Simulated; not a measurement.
# CH5FOSSi (SMILES OC(F)[SiH2]S): what the fields show

Input

```
crystal:
  periodic: [false, false, false]
  atoms:
    - { symbol: O, position_ang: [-0.962, 0.6549, 1.4948] }
    - { symbol: C, position_ang: [0.224, 0.3173, 0.8918] }
    - { symbol: F, position_ang: [0.6681, 1.4747, 0.326] }
    - { symbol: Si, position_ang: [0.3014, -1.0024, -0.4182] }
    - { symbol: S, position_ang: [-0.9665, -0.4113, -2.1204] }
    - { symbol: H, position_ang: [-1.1235, 1.6423, 1.204] }
    - { symbol: H, position_ang: [0.9355, 0.0497, 1.7077] }
    - { symbol: H, position_ang: [1.6424, -1.2474, -0.9284] }
    - { symbol: H, position_ang: [-0.3058, -2.2865, 0.1386] }
    - { symbol: H, position_ang: [-0.3304, 0.7576, -2.2929] }
basis:
  gaussian:
    orbitals: def2-TZVP
hamiltonian:
  xc: pbe
  dispersion: d4
output:
  orbitals: {}
```

Command:

```sh
python run_energy.py
```

The calculation used SCF PBE, Gaussian basis.

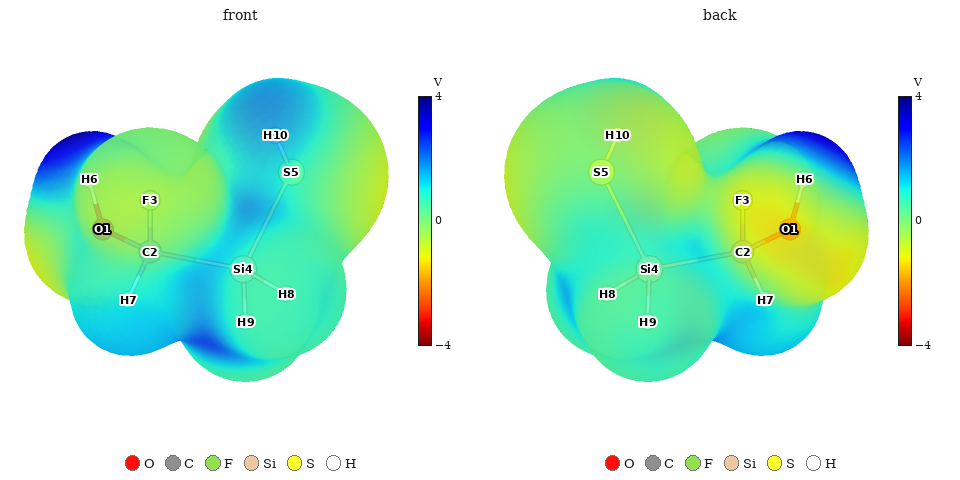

Figure 1. The electrostatic potential painted on the density surface at 0.004 e/bohr³, seen from the front and from behind; the colour scale runs from red (negative) to blue (positive).

Describe the electrostatic potential map.

The most negative region (about −1.3 V, or −30 kcal/mol for a unit charge) lies over O1, the most positive (about +3.5 V, or +81 kcal/mol for a unit charge) over H6. O1 is a likely acceptor of a hydrogen bond.

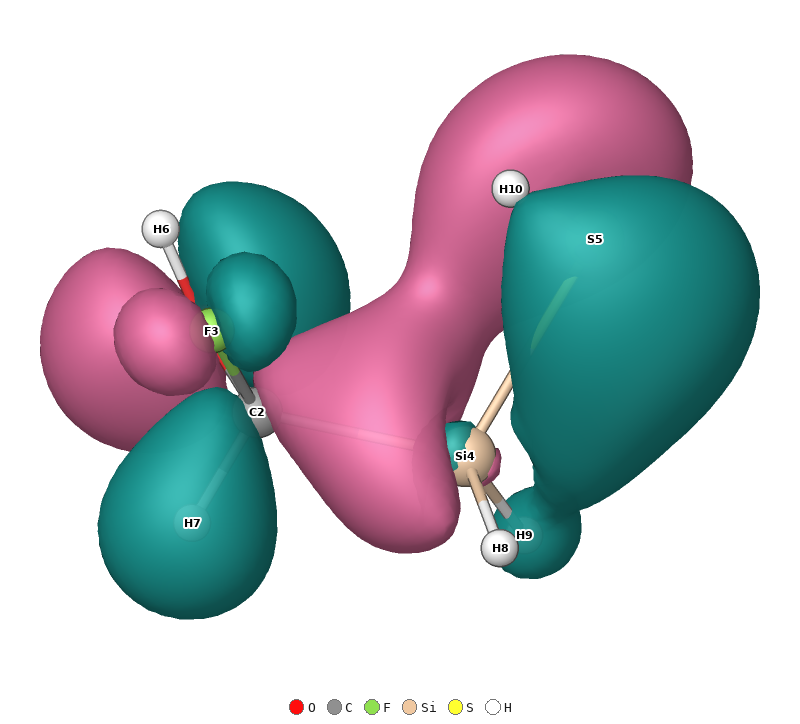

Figure 2. The HOMO−1 at ±0.08 Å⁻³ᐟ² (teal and pink are the two phases), seen at a tilt.

Describe this orbital and give its energy.

It lies mainly on S5 (about 35 %), O1 (about 30 %), Si4 (about 10 %) and C2 (about 10 %). Its energy is −6.43 eV.

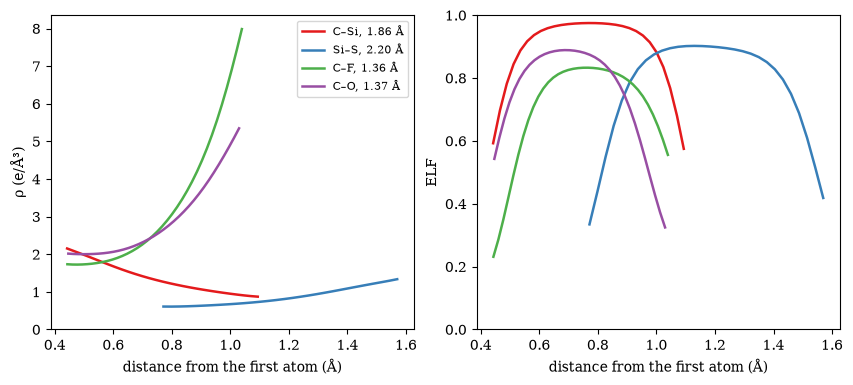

Figure 3. Total electron density and ELF along straight lines between neighbouring atoms. The curves leave out the atomic cores.

What can be read from the curves?

C–Si (1.86 Å): the density is about 1 e/Å³ at the midpoint; the ELF peaks at about 1 between the atoms; a covalent bond.
Si–S (2.20 Å): ρ at the midpoint is about 0.74 e/Å³, with its minimum of 0.61 e/Å³ about 0.8 Å from Si; the ELF peaks at about 0.90 between the atoms: localised, covalent bonding.
C–F (1.36 Å): ρ is about 2.2 e/Å³ halfway, with its minimum of 1.7 e/Å³ about 0.5 Å from C; the ELF peaks at about 0.85 between the atoms, as expected for a polar covalent bond.
C–O (1.37 Å): ρ is about 2.3 e/Å³ halfway, with its minimum of 2 e/Å³ about 0.5 Å from C; the ELF peaks at about 0.90 between the atoms (a shared but strongly polarised pair).

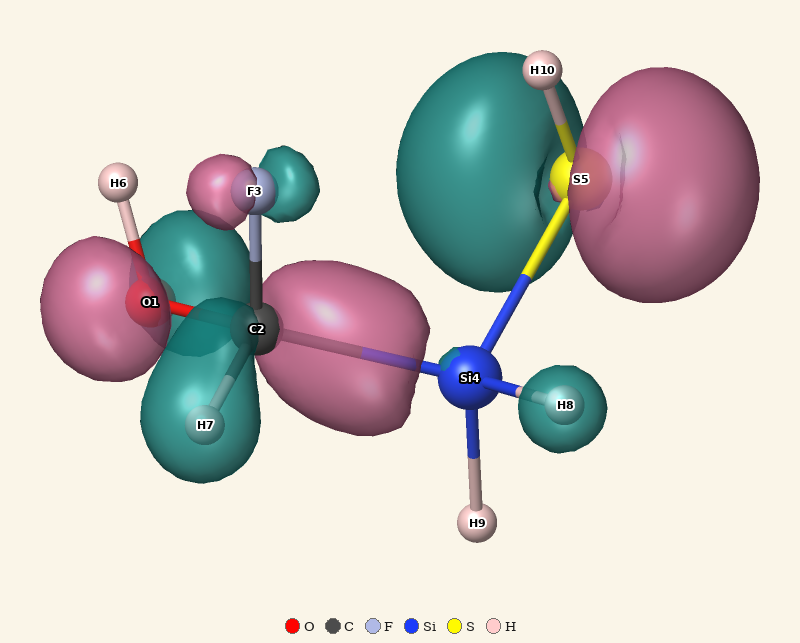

Figure 4. The HOMO at ±0.15 Å⁻³ᐟ² (teal and pink are the two phases), seen at a tilt.

Describe this orbital and give its energy.

By Hirshfeld shares it lies mainly on S5 (about 50 %), O1 (about 15 %), C2 (about 10 %) and Si4 (about 10 %). Its energy is −6.05 eV.

Run time: the run behind this (10 atoms in its input) took 5.7 s of wall time on one thread of Arm Neoverse V2. The host was shared with other jobs. The program was a development build.
